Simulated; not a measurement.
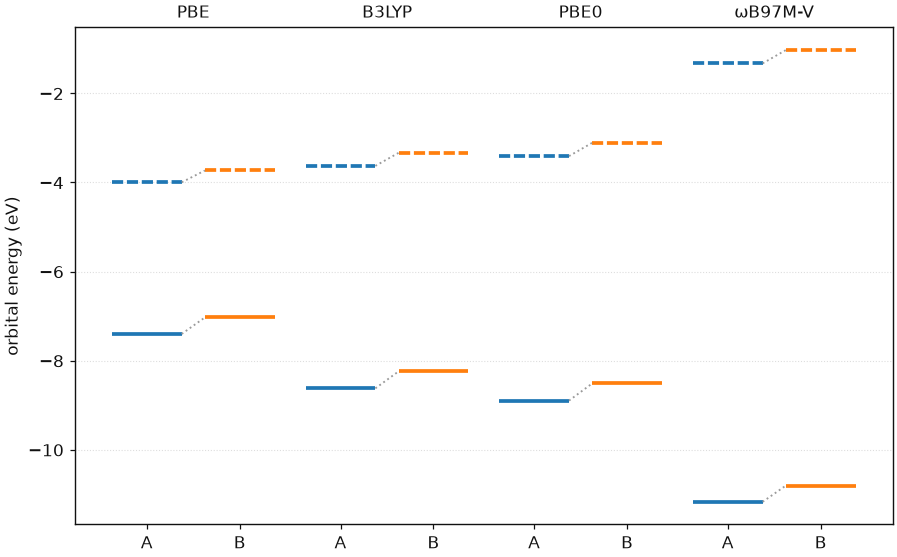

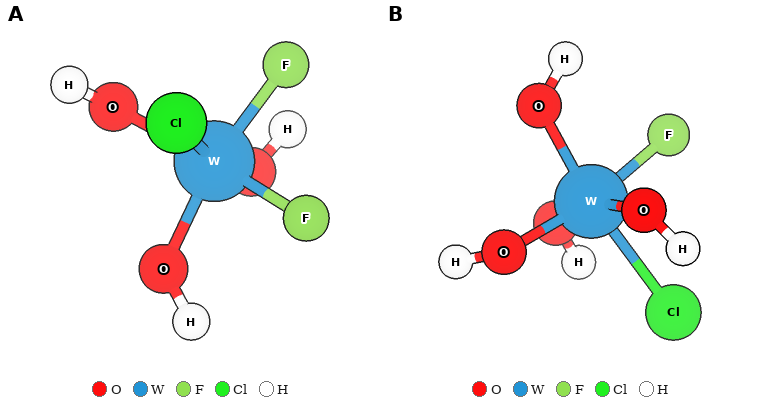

One change: A, WH₃O₃ClF₂ (SMILES [OH][W]([OH])([OH])([F])([F])[Cl]), becomes B, WH₄O₄ClF (SMILES [OH][W]([OH])([OH])([OH])([F])[Cl]). F on W is replaced by OH. HOMO (solid) and LUMO (dashed) computed in def2-TZVPP at PBE0-D4/def2-TZVP geometries, both minima by their frequencies, gas phase.

**What does the change do to HOMO and LUMO?**

PBE: the HOMO rises by 0.37 eV, the LUMO rises by 0.26 eV, and the separation goes from 3.40 to 3.30 eV. B3LYP: the HOMO rises by 0.38 eV, the LUMO rises by 0.29 eV, and the separation goes from 4.99 to 4.91 eV. PBE0: the HOMO rises by 0.39 eV, the LUMO rises by 0.30 eV, and the separation goes from 5.49 to 5.40 eV. ωB97M-V: the HOMO rises by 0.37 eV, the LUMO rises by 0.30 eV, and the separation goes from 9.84 to 9.78 eV.

**Do the functionals agree on the effect?**

They agree on the direction for both levels; the HOMO shift lies between 0.37 and 0.39 eV and the LUMO shift between 0.26 and 0.30 eV, while the separations themselves differ by up to 6.5 eV between functionals.

Known limits of this run: core potentials past krypton; spin-orbit coupling is left out, and with W it can shift these values.
